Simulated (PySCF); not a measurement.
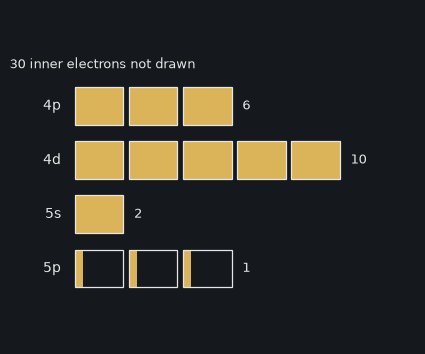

**Figure 1.** The outer shells of the nominal configuration: a box for each of the 2l + 1 orbitals, shaded by the share of the shell that is filled, with the electron count at the right.

# Te³⁺: atomic calculation

Te³⁺, configuration 1s2 2s2 2p6 3s2 3p6 3d10 4s2 4p6 4d10 5s2 5p1, multiplicity 2. Computed at this level: unrestricted CCSD(T), jorge-DZP-DKH, spin-free X2C-1e, Gaussian nucleus (PySCF).

**The input**
```python
from pyscf import gto, scf, dft, mp, cc
import basis_set_exchange as bse
mol = gto.M(atom="Te 0 0 0", charge=3, spin=1, symmetry="D2h",
            basis=gto.basis.parse(bse.get_basis("jorge-DZP-DKH", elements=["Te"], fmt="nwchem", header=False)),
            nucmod="G")
mf = scf.UHF(mol).sfx2c1e()
mf.irrep_nelec = {'Ag': (9, 9), 'B1g': (2, 2), 'B2g': (2, 2), 'B3g': (2, 2), 'B1u': (3, 3), 'B2u': (4, 3), 'B3u': (3, 3)}
mf.kernel()
mycc = cc.CCSD(mf, frozen=23).run()
mycc.ccsd_t()
```

The script is an equivalent of what the driver set up; the driver started from orbitals of its own, so the log can be shorter than this script's would be, and it computed the properties (radii, ⟨L²⟩, response) afterwards. It held the occupations shell by shell, which the script's counts by irreducible representation don't always enforce.

Hardware: 1 thread of Arm Neoverse V1, 23 GiB of memory available, shared host.

The run was one of a batch that the task file lists, launched with:
```bash
OMP_NUM_THREADS=1 python <driver script> TASK.json OUT
```

**The program's output (extracts)**
```
CC2 = 0
CCSD nocc = (np.int64(2), np.int64(1)), nmo = (25, 25)
frozen orbitals [[0, 1, 2, 3, 4, 5, 6, 7, 8, 9, 10, 11, 12, 13, 14, 15, 16, 17, 18, 19, 20, 21, 22], [0, 1, 2, 3, 4, 5, 6, 7, 8, 9, 10, 11, 12, 13, 14, 15, 16, 17, 18, 19, 20, 21, 22]]
max_cycle = 100
direct = 0
conv_tol = 1e-08
conv_tol_normt = 1e-06
diis_space = 8
diis_start_cycle = 0
Init t2, MP2 energy = -0.0185128766247444
Init E_corr(UCCSD) = -0.0185128766252445
cycle = 1  E_corr(UCCSD) = -0.0232068669366681  dE = -0.00469399031  norm(t1,t2) = 0.027115
cycle = 2  E_corr(UCCSD) = -0.0245259936098757  dE = -0.00131912667  norm(t1,t2) = 0.00881692
cycle = 3  E_corr(UCCSD) = -0.0251396894545193  dE = -0.000613695845  norm(t1,t2) = 0.00303871
cycle = 4  E_corr(UCCSD) = -0.0251320673279777  dE = 7.62212654e-06  norm(t1,t2) = 0.000135819
cycle = 5  E_corr(UCCSD) = -0.0251322028747778  dE = -1.355468e-07  norm(t1,t2) = 8.3251e-06
cycle = 6  E_corr(UCCSD) = -0.0251321003486108  dE = 1.02526167e-07  norm(t1,t2) = 8.32042e-07
cycle = 7  E_corr(UCCSD) = -0.0251321264042124  dE = -2.60556016e-08  norm(t1,t2) = 1.14299e-07
cycle = 8  E_corr(UCCSD) = -0.0251321237647514  dE = 2.63946098e-09  norm(t1,t2) = 2.19499e-08
UCCSD converged
E(UCCSD) = -6783.309652771007  E_corr = -0.02513212376475144
UCCSD(T) correction = -6.75540425658649e-05
```

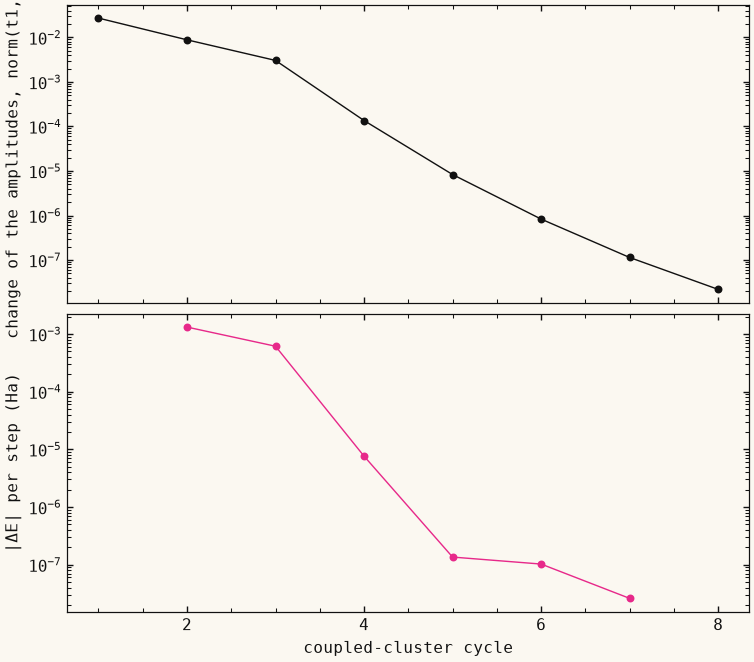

**Figure 2.** Convergence: change of the amplitudes, norm(t1,t2) and change of the energy from step to step (the smallest changes aren't drawn) against the coupled-cluster cycle. The residual falls at every step. It goes from 0.027 to 2.2×10⁻⁸ in 8 steps.

**Key numbers**

| quantity | value |
| --- | --- |
| outcome | converged |
| total energy | −6783.3097 hartree |
| CCSD correlation | −0.025132 hartree |
| (T) correction | −0.000068 hartree |
| CCSD energy | −6783.3097 hartree |
| T1 diagnostic | 0.002 |

The PySCF run behind this needed 0.26 s on one thread of Arm Neoverse V1. The machine was shared with other jobs, which can slow a run. Work shared with other runs, such as the integrals, isn't counted.
